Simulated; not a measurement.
**Energy and gradient calculation, with input and output: BH$_{3}$O$_{3}$**

- system: BH$_{3}$O$_{3}$, SMILES OB(O)O
- method: r2SCAN/pcseg-2, RKS

The geometry comes from this level: PBE0-D4/def2-TZVP. Figures and captions count atoms from 1; the log counts them from 0 in places.

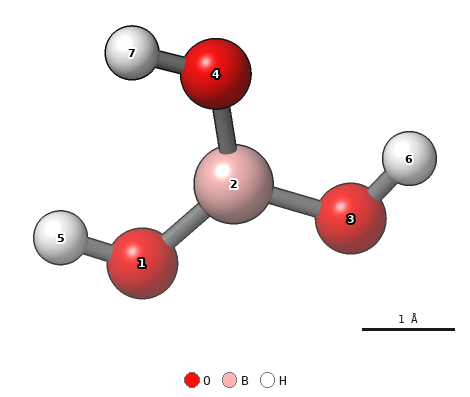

Figure 1. The input geometry (ball-and-stick view, seen at an oblique angle; atoms are numbered from 1 in the order of the input). Bond lengths as drawn: B–O 1.36 to 1.38 Å and H–O 0.96 Å.

Input file
```yaml
crystal:
  periodic: [false, false, false]
  atoms:
    - {symbol: O, position_ang: [-1.109700, 0.802600, 0.321900]}
    - {symbol: B, position_ang: [-0.012200, -0.006800, 0.228700]}
    - {symbol: O, position_ang: [0.501200, -0.469300, 1.400100]}
    - {symbol: O, position_ang: [0.600700, -0.381300, -0.945400]}
    - {symbol: H, position_ang: [-1.457400, 1.118600, -0.511500]}
    - {symbol: H, position_ang: [1.266800, -1.028200, 1.254500]}
    - {symbol: H, position_ang: [0.210500, -0.035700, -1.748300]}
basis:
  gaussian:
    orbitals: pcseg-2
hamiltonian:
  xc: {name: r2SCAN}
output: {forces: true, orbitals: {seedname: orbitals}}
```

Hardware: 1 thread of Arm Neoverse V1, 24 GiB of memory available, shared host.

Run as:
```bash
dft run input.yaml --threads 1 --pin off --max-ram 2610MiB --events-out events.jsonl --progress --plain --runs-dir runs
```

What the program printed
```
Functional definition: r2SCAN
  name "r2SCAN"
  parameter k0 = 0.174
  parameter k1 = 0.065
  parameter a1 = 4.9479
  exchange = r2scan_x(k0 = k0, k1 = k1, a1 = a1)
  correlation = r2scan_c
796 factors; their error is unknown
mean field evaluation 1: about -6858.4188 eV, gradient 8.7e1 eV
mean field evaluation 2: about -6838.0695 eV, gradient 1.4e2 eV
mean field evaluation 4: about -6870.1833 eV, gradient 6.0e0 eV
mean field evaluation 8: about -6870.2435 eV, gradient 1.6e-1 eV
mean field evaluation 16: about -6870.2066 eV, gradient 9.9e-5 eV
mean field -6870.20662471 eV, -252.4754366646 hartree, gradient 3.4e-5 eV, S^2 0.000000; 0 other end points of the search recorded, 0 dependent functions left out
the calculation of the forces begins
reference -6870.20663504 eV, -252.4754370446 hartree; 16, 16 occupied and 146, 146 virtual orbitals, 796 factors
Total energy: -6870.20663504 eV, -252.4754370446 hartree
Atom 0 at    -1.109700     0.802600     0.321900 Å, force    -0.072916     0.052583     0.022149 eV/Å
Atom 1 at    -0.012200    -0.006800     0.228700 Å, force    -0.007808     0.006491    -0.005512 eV/Å
Atom 2 at     0.501200    -0.469300     1.400100 Å, force     0.025013    -0.023627     0.072897 eV/Å
Atom 3 at     0.600700    -0.381300    -0.945400 Å, force     0.057841    -0.038040    -0.071730 eV/Å
Atom 4 at    -1.457400     1.118600    -0.511500 Å, force     0.004786    -0.003188    -0.006028 eV/Å
Atom 5 at     1.266800    -1.028200     1.254500 Å, force     0.003458    -0.002684    -0.000126 eV/Å
Atom 6 at     0.210500    -0.035700    -1.748300 Å, force    -0.010375     0.008465    -0.011652 eV/Å
Dipole moment:    -0.000401     0.043346    -0.622388 e Å
```

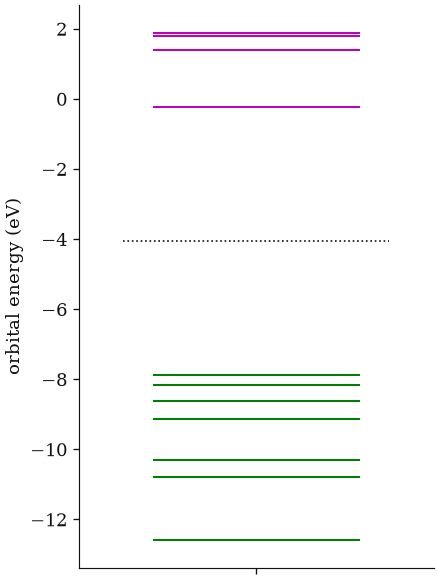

Figure 2. Orbital energies near the frontier; the dotted line parts filled from empty levels, and levels within 0.02 eV of each other stand side by side. Highest filled −7.89 eV, lowest empty −0.22 eV, 7.67 eV apart.

Key numbers

```csv
quantity,value
outcome,converged
total energy,−252.475437 hartree
basis functions,162
largest force,0.100 eV/Å
SCF solution under orbital rotations,stable
HOMO,−7.89 eV
LUMO,−0.22 eV
dipole moment,3.00 D
wall time,6 s
peak memory,0.15 GiB
```
